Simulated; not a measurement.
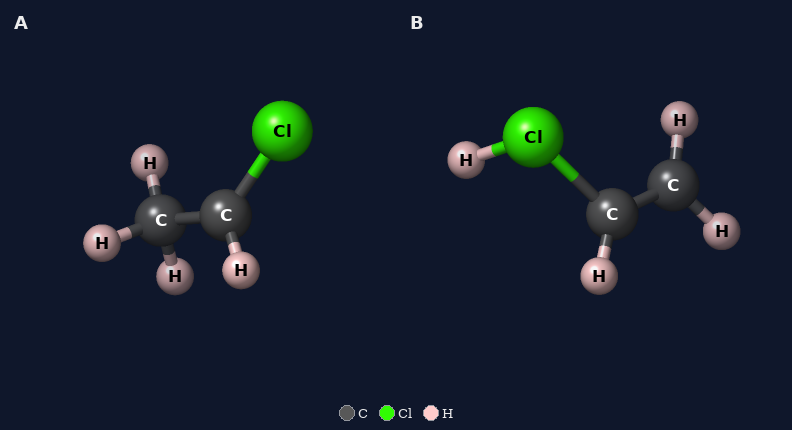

2 stationary structures of one formula. Charge +1, singlet. Geometries: PBE-D4/def2-SVP. Electronic energies: PBE-D4/def2-SVP, without zero-point energy. No frequency run is at hand to confirm each as a minimum. Each is one conformer, not always the lowest.

Which is lowest in energy, and by how much?

Answer. A is lowest (Cs); B lies 100.6 kJ/mol above it (C1).

Of two timed runs behind this (inputs of 7 atoms), the shorter needed 5.5 s of wall time and the longer 6 s, on 2 threads of AMD EPYC 9B45. The hosts were shared with other jobs. The program was a development build.
